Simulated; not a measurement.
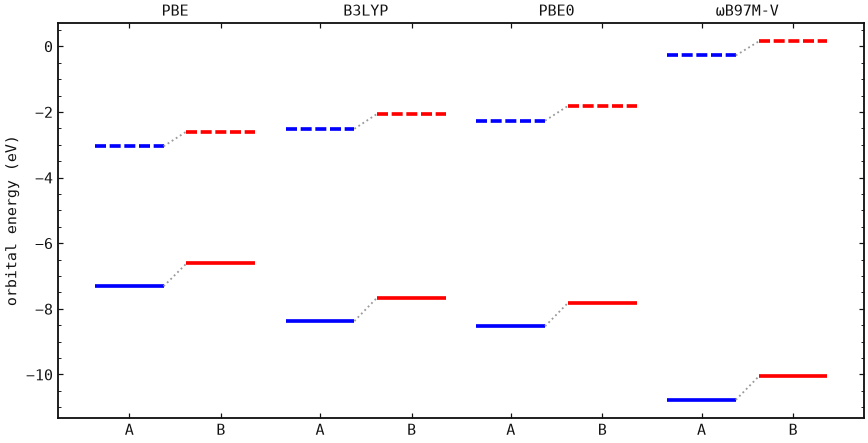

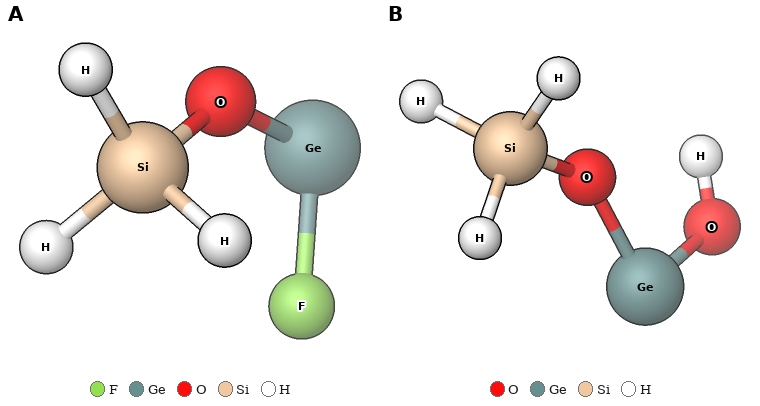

One change: A, GeSiH₃OF (SMILES [F][Ge][O][SiH3]), becomes B, GeSiH₄O₂ (SMILES [OH][Ge][O][SiH3]). F on Ge is replaced by OH. HOMO (solid) and LUMO (dashed) computed in def2-TZVPP at PBE0-D4/def2-TZVP geometries, both minima by their frequencies, gas phase. Empty levels above zero depend strongly on the basis.

**What does the change do to HOMO and LUMO?**

PBE: the HOMO rises by 0.70 eV, the LUMO rises by 0.45 eV, and the separation goes from 4.26 to 4.02 eV. B3LYP: the HOMO rises by 0.72 eV, the LUMO rises by 0.46 eV, and the separation goes from 5.86 to 5.60 eV. PBE0: the HOMO rises by 0.71 eV, the LUMO rises by 0.45 eV, and the separation goes from 6.26 to 6.00 eV. ωB97M-V: the HOMO rises by 0.71 eV, the LUMO rises by 0.43 eV, and the separation goes from 10.49 to 10.21 eV.

**Do the functionals agree on the effect?**

They agree on the direction for both levels; the HOMO shift lies between 0.70 and 0.72 eV and the LUMO shift between 0.43 and 0.46 eV, while the separations themselves differ by up to 6.2 eV between functionals.

Note: one conformer of each flexible molecule.
